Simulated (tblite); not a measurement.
Run report: C₂H₆F₂Ge, geometry relaxation (part 1 of 4)

- system: C₂H₆F₂Ge
- method: GFN2-xTB geometry optimisation, gas phase (tblite 0.8.0)

It belongs to a series of runs on one base structure; here: H on C replaced by F.

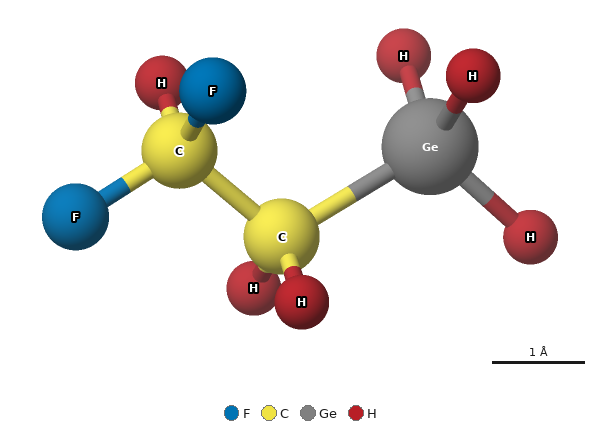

Fig. 1: The starting structure (ball-and-stick view, seen at a tilt). Sticks mark near contacts. Bond lengths as drawn: C–C 1.52 Å, C–F 1.37 to 1.39 Å, C–Ge 1.95 Å, C–H 1.10 to 1.12 Å and Ge–H 1.55 Å.

## Input file
```
{"job": {"kind": "relax", "xc": "GFN2-xTB", "basis": "xTB"}, "charge": 0, "multiplicity": 1}
F     -1.070700     0.914500     1.479700
C     -1.307200     0.481200     0.178500
F     -2.593800     0.015200     0.090100
C     -0.337900    -0.643700    -0.164700
Ge     1.506600    -0.019300    -0.123800
H     -1.170400     1.323200    -0.519600
H     -0.445900    -1.475400     0.572700
H     -0.558400    -1.034500    -1.167200
H      1.675700     1.128900    -1.156800
H      1.853800     0.499100     1.291400
H      2.453700    -1.186500    -0.506400
```

The first line tells a small driver script what to run in tblite; the rest is the geometry in Å.

Run on 1 CPU thread, shared host.

Run as:
```bash
OMP_NUM_THREADS=1 python <driver script> task.json out
```

## What the program printed
```
step      E/eV     max force
  0    -509.39290    1.279
  1    -509.47435    0.714
  2    -509.53313    0.602
  3    -509.54420    0.354
  4    -509.55040    0.137
  5    -509.55189    0.151
  6    -509.55488    0.219
  7    -509.55648    0.152
  8    -509.55777    0.086
  9    -509.55867    0.092
 10    -509.55979    0.138
 11    -509.56082    0.128
 12    -509.56149    0.079
 13    -509.56186    0.063
 14    -509.56226    0.072
 15    -509.56289    0.111
 16    -509.56382    0.121
 17    -509.56495    0.119
 18    -509.56619    0.140
 19    -509.56758    0.142
 20    -509.56934    0.148
 21    -509.57135    0.147
 22    -509.57280    0.098
 23    -509.57366    0.072
 24    -509.57425    0.058
 25    -509.57468    0.060
 26    -509.57507    0.054
 27    -509.57538    0.045
 28    -509.57557    0.032
 29    -509.57570    0.038
 30    -509.57583    0.033
 31    -509.57605    0.041
 32    -509.57648    0.057
 33    -509.57711    0.080
 34    -509.57782    0.079
 35    -509.57848    0.064
 36    -509.57903    0.072
 37    -509.57954    0.059
 38    -509.58000    0.046
 39    -509.58034    0.034
 40    -509.58051    0.046
 41    -509.58066    0.038
 42    -509.58077    0.030
 43    -509.58089    0.024
 44    -509.58094    0.025
 45    -509.58104    0.027
 46    -509.58116    0.039
 47    -509.58135    0.046
 48    -509.58152    0.036
 49    -509.58166    0.026
 50    -509.58175    0.025
 51    -509.58184    0.025
 52    -509.58194    0.027
 53    -509.58208    0.030
 54    -509.58224    0.035
 55    -509.58242    0.038
 56    -509.58262    0.044
 57    -509.58286    0.046
 58    -509.58314    0.044
 59    -509.58343    0.045
 60    -509.58369    0.030
 61    -509.58384    0.030
 62    -509.58393    0.030
 63    -509.58407    0.042
 64    -509.58426    0.042
 65    -509.58448    0.035
 66    -509.58461    0.025
 67    -509.58467    0.018
 68    -509.58469    0.019
 69    -509.58475    0.023
 70    -509.58482    0.022
 71    -509.58488    0.013
 72    -509.58490    0.007
```

## Trajectory as extended XYZ (Å, eV, eV/Å), 71 of the 73 frames kept, from step=0 to step=72
```
11
Properties=species:S:1:pos:R:3:forces:R:3 step=0 energy=-509.39290
F    -1.0707    0.9145    1.4797   -0.3940  -0.3030  -1.1780
C    -1.3072    0.4812    0.1785    0.4210  -0.7890   0.2030
F    -2.5938    0.0152    0.0901    0.5410   0.5660   0.3220
C    -0.3379   -0.6437   -0.1647   -0.3550  -0.4690   0.3830
Ge    1.5066   -0.0193   -0.1238    0.9390   0.4520   0.1940
H    -1.1704    1.3232   -0.5196   -0.3140   0.0710   0.3430
H    -0.4459   -1.4754    0.5727   -0.1340   0.5490  -0.5340
H    -0.5584   -1.0345   -1.1672   -0.1810   0.0860   0.3150
H     1.6757    1.1289   -1.1568   -0.0160  -0.5060   0.4800
H     1.8538    0.4991    1.2914   -0.0770  -0.2250  -0.7090
H     2.4537   -1.1865   -0.5064   -0.4300   0.5690   0.1800
11
Properties=species:S:1:pos:R:3:forces:R:3 step=1 energy=-509.47435
F    -1.0764    0.9102    1.4629   -0.2480  -0.1850  -0.6440
C    -1.3012    0.4700    0.1814    0.3440  -0.3330  -0.1890
F    -2.5861    0.0233    0.0947    0.2210   0.3640   0.2730
C    -0.3430   -0.6504   -0.1593    0.1510  -0.1180   0.0220
Ge    1.5200   -0.0129   -0.1211    0.4430   0.2380   0.1130
H    -1.1749    1.3242   -0.5147   -0.2390  -0.0860   0.3440
H    -0.4478   -1.4675    0.5651   -0.1670   0.1470  -0.1860
H    -0.5610   -1.0333   -1.1627   -0.1710   0.0440   0.2440
H     1.6755    1.1216   -1.1499    0.0100  -0.4040   0.4010
H     1.8527    0.4959    1.2813   -0.0170  -0.1530  -0.5340
H     2.4475   -1.1784   -0.5038   -0.3270   0.4850   0.1550
11
Properties=species:S:1:pos:R:3:forces:R:3 step=2 energy=-509.53313
F    -1.0860    0.9029    1.4371    0.0280   0.0050   0.1210
C    -1.2884    0.4558    0.1764    0.0650   0.0660  -0.3790
F    -2.5766    0.0374    0.1048   -0.1060   0.0530   0.1220
C    -0.3399   -0.6563   -0.1567    0.5270   0.1700  -0.2350
Ge    1.5384   -0.0033   -0.1166   -0.1680  -0.0590  -0.0280
H    -1.1839    1.3218   -0.5023   -0.0770  -0.0510   0.0840
H    -0.4537   -1.4603    0.5567   -0.1500  -0.2270   0.1540
H    -0.5672   -1.0315   -1.1535   -0.1200  -0.0520   0.0200
H     1.6757    1.1065   -1.1350    0.0510  -0.1770   0.2120
H     1.8518    0.4901    1.2612    0.0780  -0.0120  -0.1640
H     2.4352   -1.1604   -0.4981   -0.1280   0.2830   0.0930
11
Properties=species:S:1:pos:R:3:forces:R:3 step=3 energy=-509.54420
F    -1.0875    0.9015    1.4335    0.0820   0.0020   0.1280
C    -1.2851    0.4533    0.1705   -0.0030   0.0850  -0.1730
F    -2.5759    0.0410    0.1086   -0.0800  -0.0160   0.0610
C    -0.3323   -0.6555   -0.1592    0.3290   0.0530  -0.1200
Ge    1.5399   -0.0021   -0.1161   -0.2100  -0.0790  -0.0270
H    -1.1868    1.3210   -0.4989   -0.0360   0.0310  -0.0340
H    -0.4569   -1.4617    0.5570   -0.0960  -0.1230   0.0730
H    -0.5702   -1.0319   -1.1515   -0.0770  -0.0720  -0.0390
H     1.6765    1.1010   -1.1290    0.0570  -0.0920   0.1350
H     1.8527    0.4887    1.2549    0.0900   0.0200  -0.0680
H     2.4309   -1.1528   -0.4956   -0.0570   0.1920   0.0640
11
Properties=species:S:1:pos:R:3:forces:R:3 step=4 energy=-509.55040
F    -1.0867    0.9004    1.4329    0.1000  -0.0220   0.0290
C    -1.2832    0.4529    0.1649   -0.0060   0.0360   0.0470
F    -2.5765    0.0431    0.1120    0.0090  -0.0460   0.0140
C    -0.3223   -0.6551   -0.1620   -0.0530  -0.0550  -0.0200
Ge    1.5371   -0.0028   -0.1162   -0.1300  -0.0380   0.0200
H    -1.1893    1.3219   -0.4981   -0.0140   0.0800  -0.0980
H    -0.4607   -1.4640    0.5575   -0.0330   0.0050  -0.0300
H    -0.5735   -1.0338   -1.1513   -0.0180  -0.0680  -0.0380
H     1.6782    1.0957   -1.1225    0.0540  -0.0160   0.0610
H     1.8552    0.4883    1.2495    0.0820   0.0320  -0.0160
H     2.4271   -1.1440   -0.4928    0.0100   0.0930   0.0320
11
Properties=species:S:1:pos:R:3:forces:R:3 step=5 energy=-509.55189
F    -1.0849    0.8999    1.4334    0.0940  -0.0260  -0.0060
C    -1.2829    0.4534    0.1644    0.0000   0.0260   0.0470
F    -2.5765    0.0427    0.1129    0.0340  -0.0360   0.0130
C    -0.3211   -0.6558   -0.1630   -0.1410  -0.0540  -0.0040
Ge    1.5344   -0.0035   -0.1159   -0.0810  -0.0120   0.0360
H    -1.1900    1.3233   -0.4995   -0.0160   0.0510  -0.0700
H    -0.4620   -1.4645    0.5573   -0.0240   0.0200  -0.0420
H    -0.5744   -1.0352   -1.1518   -0.0100  -0.0620  -0.0320
H     1.6794    1.0944   -1.1203    0.0470  -0.0010   0.0460
H     1.8571    0.4888    1.2482    0.0720   0.0300  -0.0130
H     2.4265   -1.1408   -0.4917    0.0230   0.0660   0.0240
11
Properties=species:S:1:pos:R:3:forces:R:3 step=6 energy=-509.55488
F    -1.0786    0.8980    1.4342    0.0760  -0.0210  -0.0670
C    -1.2822    0.4554    0.1638   -0.0010  -0.0030   0.0050
F    -2.5755    0.0411    0.1154    0.0570   0.0020   0.0230
C    -0.3227   -0.6582   -0.1656   -0.2180  -0.0160   0.0030
Ge    1.5268   -0.0053   -0.1142    0.0190   0.0350   0.0560
H    -1.1921    1.3270   -0.5038   -0.0190  -0.0300   0.0130
H    -0.4656   -1.4653    0.5559   -0.0280   0.0190  -0.0360
H    -0.5768   -1.0400   -1.1537   -0.0070  -0.0420  -0.0200
H     1.6832    1.0917   -1.1142    0.0280   0.0290   0.0130
H     1.8628    0.4905    1.2450    0.0440   0.0240   0.0030
H     2.4260   -1.1323   -0.4887    0.0490   0.0030   0.0080
11
Properties=species:S:1:pos:R:3:forces:R:3 step=7 energy=-509.55648
F    -1.0731    0.8965    1.4337    0.0650  -0.0080  -0.0790
C    -1.2818    0.4568    0.1633   -0.0120  -0.0230  -0.0270
F    -2.5741    0.0401    0.1174    0.0280   0.0260   0.0330
C    -0.3270   -0.6598   -0.1674   -0.1520   0.0050  -0.0090
Ge    1.5220   -0.0059   -0.1121    0.0510   0.0420   0.0470
H    -1.1937    1.3288   -0.5063   -0.0180  -0.0620   0.0510
H    -0.4684   -1.4657    0.5545   -0.0420   0.0070  -0.0190
H    -0.5785   -1.0438   -1.1553   -0.0150  -0.0270  -0.0170
H     1.6862    1.0904   -1.1101    0.0140   0.0430  -0.0030
H     1.8673    0.4920    1.2430    0.0260   0.0230   0.0220
H     2.4265   -1.1268   -0.4867    0.0560  -0.0260   0.0010
11
Properties=species:S:1:pos:R:3:forces:R:3 step=8 energy=-509.55777
F    -1.0671    0.8952    1.4319    0.0560   0.0090  -0.0640
C    -1.2818    0.4575    0.1624   -0.0200  -0.0370  -0.0400
F    -2.5727    0.0397    0.1197   -0.0290   0.0390   0.0430
C    -0.3327   -0.6611   -0.1693   -0.0220   0.0050  -0.0260
Ge    1.5185   -0.0058   -0.1096    0.0500   0.0270   0.0200
H    -1.1954    1.3293   -0.5076   -0.0150  -0.0610   0.0520
H    -0.4717   -1.4661    0.5531   -0.0570  -0.0040  -0.0030
H    -0.5803   -1.0476   -1.1571   -0.0240  -0.0120  -0.0160
H     1.6890    1.0902   -1.1066    0.0020   0.0490  -0.0100
H     1.8717    0.4939    1.2419    0.0110   0.0230   0.0420
H     2.4280   -1.1225   -0.4849    0.0490  -0.0370   0.0010
11
Properties=species:S:1:pos:R:3:forces:R:3 step=9 energy=-509.55867
F    -1.0621    0.8945    1.4296    0.0500   0.0190  -0.0380
C    -1.2823    0.4572    0.1612   -0.0210  -0.0400  -0.0310
F    -2.5725    0.0401    0.1221   -0.0690   0.0380   0.0470
C    -0.3367   -0.6620   -0.1710    0.0690  -0.0100  -0.0320
Ge    1.5172   -0.0053   -0.1077    0.0370   0.0070  -0.0030
H    -1.1968    1.3286   -0.5076   -0.0120  -0.0380   0.0260
H    -0.4750   -1.4663    0.5521   -0.0600  -0.0070   0.0010
H    -0.5819   -1.0503   -1.1585   -0.0250  -0.0030  -0.0170
H     1.6908    1.0910   -1.1045   -0.0050   0.0450  -0.0080
H     1.8748    0.4955    1.2421    0.0010   0.0210   0.0500
H     2.4299   -1.1204   -0.4837    0.0360  -0.0310   0.0050
11
Properties=species:S:1:pos:R:3:forces:R:3 step=10 energy=-509.55979
F    -1.0549    0.8940    1.4257    0.0400   0.0230  -0.0030
C    -1.2832    0.4559    0.1592   -0.0130  -0.0320  -0.0080
F    -2.5736    0.0416    0.1260   -0.0910   0.0290   0.0510
C    -0.3404   -0.6636   -0.1736    0.1320  -0.0290  -0.0290
Ge    1.5166   -0.0044   -0.1053    0.0200  -0.0150  -0.0260
H    -1.1988    1.3270   -0.5071   -0.0100  -0.0020  -0.0240
H    -0.4803   -1.4665    0.5507   -0.0500  -0.0090  -0.0010
H    -0.5844   -1.0536   -1.1607   -0.0180   0.0050  -0.0170
H     1.6929    1.0930   -1.1021   -0.0130   0.0340   0.0000
H     1.8785    0.4979    1.2433   -0.0140   0.0130   0.0470
H     2.4331   -1.1186   -0.4821    0.0170  -0.0170   0.0100
11
Properties=species:S:1:pos:R:3:forces:R:3 step=11 energy=-509.56082
F    -1.0470    0.8939    1.4215    0.0270   0.0180   0.0210
C    -1.2843    0.4538    0.1570    0.0000  -0.0120   0.0140
F    -2.5762    0.0437    0.1310   -0.0690   0.0170   0.0520
C    -0.3421   -0.6656   -0.1767    0.1220  -0.0340  -0.0150
Ge    1.5168   -0.0037   -0.1033    0.0100  -0.0260  -0.0330
H    -1.2011    1.3251   -0.5069   -0.0110   0.0190  -0.0670
H    -0.4865   -1.4669    0.5492   -0.0260  -0.0110  -0.0090
H    -0.5872   -1.0568   -1.1632   -0.0010   0.0110  -0.0160
H     1.6947    1.0957   -1.0998   -0.0200   0.0180   0.0090
H     1.8818    0.5005    1.2454   -0.0310   0.0010   0.0300
H     2.4365   -1.1172   -0.4804    0.0000  -0.0020   0.0150
11
Properties=species:S:1:pos:R:3:forces:R:3 step=12 energy=-509.56149
F    -1.0412    0.8942    1.4187    0.0170   0.0100   0.0220
C    -1.2850    0.4521    0.1557    0.0120   0.0110   0.0180
F    -2.5791    0.0456    0.1355   -0.0170   0.0090   0.0500
C    -0.3416   -0.6675   -0.1789    0.0530  -0.0190   0.0000
Ge    1.5176   -0.0034   -0.1025    0.0050  -0.0200  -0.0210
H    -1.2029    1.3239   -0.5077   -0.0140   0.0130  -0.0770
H    -0.4912   -1.4673    0.5479   -0.0010  -0.0150  -0.0170
H    -0.5891   -1.0587   -1.1651    0.0160   0.0140  -0.0120
H     1.6955    1.0980   -1.0981   -0.0230   0.0060   0.0150
H     1.8833    0.5023    1.2474   -0.0430  -0.0120   0.0070
H     2.4390   -1.1164   -0.4789   -0.0050   0.0040   0.0150
11
Properties=species:S:1:pos:R:3:forces:R:3 step=13 energy=-509.56186
F    -1.0383    0.8946    1.4178    0.0130   0.0070   0.0100
C    -1.2851    0.4515    0.1553    0.0180   0.0220   0.0110
F    -2.5807    0.0468    0.1386    0.0260   0.0060   0.0460
C    -0.3403   -0.6687   -0.1799   -0.0110   0.0010   0.0070
Ge    1.5183   -0.0036   -0.1025    0.0020  -0.0090  -0.0050
H    -1.2040    1.3234   -0.5095   -0.0150  -0.0070  -0.0610
H    -0.4933   -1.4678    0.5471    0.0140  -0.0170  -0.0200
H    -0.5896   -1.0592   -1.1662    0.0260   0.0150  -0.0070
H     1.6953    1.0992   -1.0971   -0.0230   0.0000   0.0160
H     1.8830    0.5028    1.2485   -0.0470  -0.0190  -0.0070
H     2.4401   -1.1162   -0.4780   -0.0020   0.0020   0.0120
11
Properties=species:S:1:pos:R:3:forces:R:3 step=14 energy=-509.56226
F    -1.0354    0.8951    1.4172    0.0130   0.0100  -0.0090
C    -1.2848    0.4514    0.1552    0.0190   0.0240  -0.0010
F    -2.5816    0.0479    0.1424    0.0600   0.0030   0.0400
C    -0.3392   -0.6696   -0.1807   -0.0620   0.0200   0.0100
Ge    1.5190   -0.0040   -0.1027   -0.0050   0.0030   0.0120
H    -1.2053    1.3227   -0.5123   -0.0140  -0.0300  -0.0330
H    -0.4949   -1.4687    0.5459    0.0240  -0.0170  -0.0220
H    -0.5895   -1.0593   -1.1673    0.0310   0.0160  -0.0020
H     1.6946    1.1004   -1.0959   -0.0220  -0.0040   0.0150
H     1.8816    0.5028    1.2493   -0.0480  -0.0230  -0.0160
H     2.4410   -1.1161   -0.4770    0.0040  -0.0030   0.0070
11
Properties=species:S:1:pos:R:3:forces:R:3 step=15 energy=-509.56289
F    -1.0302    0.8963    1.4161    0.0180   0.0210  -0.0360
C    -1.2839    0.4517    0.1549    0.0170   0.0180  -0.0150
F    -2.5821    0.0499    0.1494    0.0880  -0.0020   0.0280
C    -0.3385   -0.6708   -0.1820   -0.1030   0.0390   0.0090
Ge    1.5196   -0.0047   -0.1027   -0.0210   0.0140   0.0290
H    -1.2077    1.3211   -0.5178   -0.0100  -0.0540   0.0110
H    -0.4972   -1.4704    0.5435    0.0340  -0.0130  -0.0220
H    -0.5887   -1.0592   -1.1692    0.0320   0.0180   0.0020
H     1.6930    1.1022   -1.0936   -0.0180  -0.0090   0.0120
H     1.8786    0.5025    1.2505   -0.0460  -0.0260  -0.0200
H     2.4426   -1.1157   -0.4751    0.0090  -0.0070   0.0010
11
Properties=species:S:1:pos:R:3:forces:R:3 step=16 energy=-509.56382
F    -1.0209    0.8986    1.4135    0.0280   0.0460  -0.0640
C    -1.2824    0.4524    0.1542    0.0090   0.0020  -0.0250
F    -2.5815    0.0529    0.1614    0.0940  -0.0140   0.0110
C    -0.3389   -0.6723   -0.1840   -0.1120   0.0470   0.0030
Ge    1.5198   -0.0057   -0.1021   -0.0430   0.0190   0.0410
H    -1.2119    1.3177   -0.5264    0.0010  -0.0680   0.0630
H    -0.5007   -1.4735    0.5391    0.0410  -0.0060  -0.0190
H    -0.5872   -1.0590   -1.1725    0.0260   0.0230   0.0030
H     1.6904    1.1049   -1.0894   -0.0140  -0.0160   0.0080
H     1.8732    0.5017    1.2522   -0.0410  -0.0270  -0.0150
H     2.4455   -1.1150   -0.4718    0.0100  -0.0070  -0.0050
11
Properties=species:S:1:pos:R:3:forces:R:3 step=17 energy=-509.56495
F    -1.0077    0.9025    1.4089    0.0420   0.0780  -0.0800
C    -1.2805    0.4533    0.1530   -0.0030  -0.0200  -0.0230
F    -2.5796    0.0564    0.1772    0.0680  -0.0310  -0.0070
C    -0.3411   -0.6739   -0.1869   -0.0720   0.0350  -0.0060
Ge    1.5189   -0.0068   -0.1006   -0.0610   0.0120   0.0380
H    -1.2173    1.3124   -0.5366    0.0150  -0.0600   0.0990
H    -0.5048   -1.4775    0.5331    0.0420   0.0030  -0.0130
H    -0.5850   -1.0586   -1.1770    0.0110   0.0280  -0.0030
H     1.6871    1.1083   -1.0836   -0.0090  -0.0240   0.0030
H     1.8659    0.5004    1.2542   -0.0330  -0.0240   0.0020
H     2.4495   -1.1137   -0.4676    0.0000   0.0030  -0.0100
11
Properties=species:S:1:pos:R:3:forces:R:3 step=19 energy=-509.56758
F    -0.9740    0.9166    1.3934    0.0570   0.1170  -0.0570
C    -1.2765    0.4533    0.1495   -0.0170  -0.0430   0.0160
F    -2.5730    0.0620    0.2129   -0.0390  -0.0690  -0.0210
C    -0.3482   -0.6769   -0.1944    0.0790  -0.0340  -0.0230
Ge    1.5130   -0.0091   -0.0953   -0.0440  -0.0160   0.0010
H    -1.2286    1.2982   -0.5541    0.0330   0.0230   0.0700
H    -0.5125   -1.4861    0.5184    0.0250   0.0060   0.0060
H    -0.5805   -1.0565   -1.1879   -0.0310   0.0270  -0.0290
H     1.6794    1.1141   -1.0699   -0.0030  -0.0340  -0.0060
H     1.8484    0.4966    1.2596   -0.0170  -0.0140   0.0530
H     2.4581   -1.1095   -0.4582   -0.0430   0.0370  -0.0100
11
Properties=species:S:1:pos:R:3:forces:R:3 step=20 energy=-509.56934
F    -0.9496    0.9299    1.3804    0.0470   0.1090  -0.0330
C    -1.2741    0.4519    0.1473   -0.0170  -0.0330   0.0390
F    -2.5688    0.0637    0.2365   -0.0700  -0.0780  -0.0150
C    -0.3518   -0.6796   -0.1999    0.1310  -0.0660  -0.0210
Ge    1.5078   -0.0108   -0.0914   -0.0050  -0.0210  -0.0140
H    -1.2353    1.2887   -0.5632    0.0270   0.0710   0.0180
H    -0.5167   -1.4917    0.5085    0.0140  -0.0040   0.0150
H    -0.5782   -1.0540   -1.1960   -0.0530   0.0190  -0.0410
H     1.6740    1.1169   -1.0607    0.0000  -0.0350  -0.0120
H     1.8356    0.4932    1.2646   -0.0100  -0.0100   0.0740
H     2.4625   -1.1056   -0.4522   -0.0650   0.0490  -0.0100
11
Properties=species:S:1:pos:R:3:forces:R:3 step=21 energy=-509.57135
F    -0.9194    0.9490    1.3635    0.0180   0.0720  -0.0150
C    -1.2712    0.4496    0.1453   -0.0100  -0.0060   0.0470
F    -2.5639    0.0644    0.2653   -0.0510  -0.0720  -0.0030
C    -0.3540   -0.6835   -0.2068    0.1280  -0.0720  -0.0120
Ge    1.5018   -0.0130   -0.0867    0.0420  -0.0090  -0.0110
H    -1.2429    1.2777   -0.5735    0.0070   0.0940  -0.0340
H    -0.5205   -1.4989    0.4966    0.0040  -0.0220   0.0200
H    -0.5759   -1.0498   -1.2065   -0.0690   0.0060  -0.0400
H     1.6667    1.1192   -1.0499    0.0050  -0.0290  -0.0210
H     1.8184    0.4882    1.2720    0.0000  -0.0100   0.0850
H     2.4663   -1.1003   -0.4453   -0.0730   0.0480  -0.0150
11
Properties=species:S:1:pos:R:3:forces:R:3 step=22 energy=-509.57280
F    -0.9013    0.9642    1.3516   -0.0050   0.0310   0.0100
C    -1.2692    0.4479    0.1450    0.0140   0.0180   0.0130
F    -2.5603    0.0626    0.2826   -0.0170  -0.0580   0.0090
C    -0.3529   -0.6865   -0.2107    0.0660  -0.0430  -0.0030
Ge    1.4989   -0.0144   -0.0839    0.0590   0.0140   0.0100
H    -1.2470    1.2718   -0.5790   -0.0170   0.0760  -0.0600
H    -0.5207   -1.5038    0.4896   -0.0020  -0.0330   0.0150
H    -0.5750   -1.0453   -1.2133   -0.0690  -0.0060  -0.0210
H     1.6612    1.1191   -1.0442    0.0120  -0.0140  -0.0270
H     1.8055    0.4835    1.2783    0.0100  -0.0110   0.0770
H     2.4663   -1.0965   -0.4418   -0.0530   0.0270  -0.0220
```

The GFN2-xTB geometry optimisation behind this (11 atoms in its input) took 0.24 s on one thread of Arm Neoverse V2, with a peak memory of 0.18 GiB. The machine was shared with other jobs, which can slow a run.
